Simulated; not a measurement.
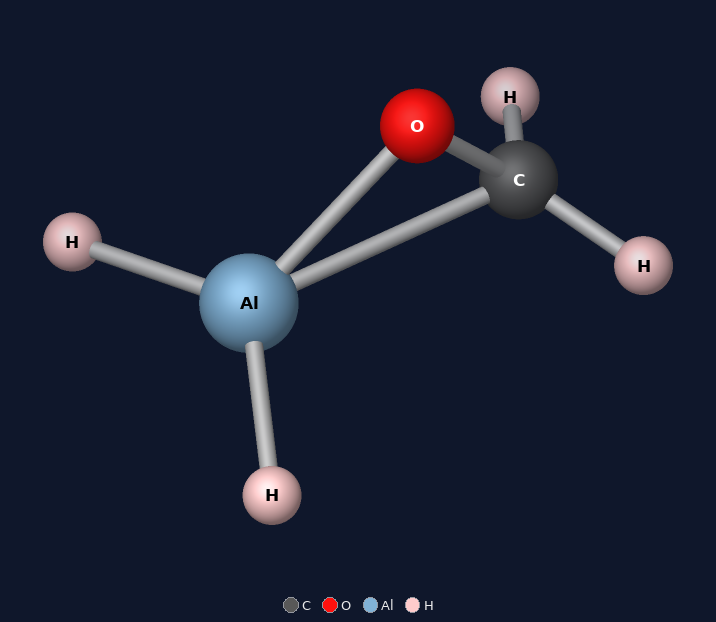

The species is neutral and a spin doublet. The computed structure is the end point of a PBE0-D4/def2-TZVP optimisation. No frequency run is at hand to confirm it as a minimum. Level of theory: UKS PBE0-D4/def2-TZVPP.

What does the calculation give?

The species is CH4AlO.
- HOMO energy (Kohn–Sham orbital): −6.52 eV
- ⟨S²⟩ of the determinant: 0.754
- dispersion correction: −7.7 kJ/mol

The PBE0-D4/def2-TZVPP run behind this (7 atoms in its input) needed 3.1 s on 2 threads of Arm Neoverse V2. The host was shared, and the program was a development build.
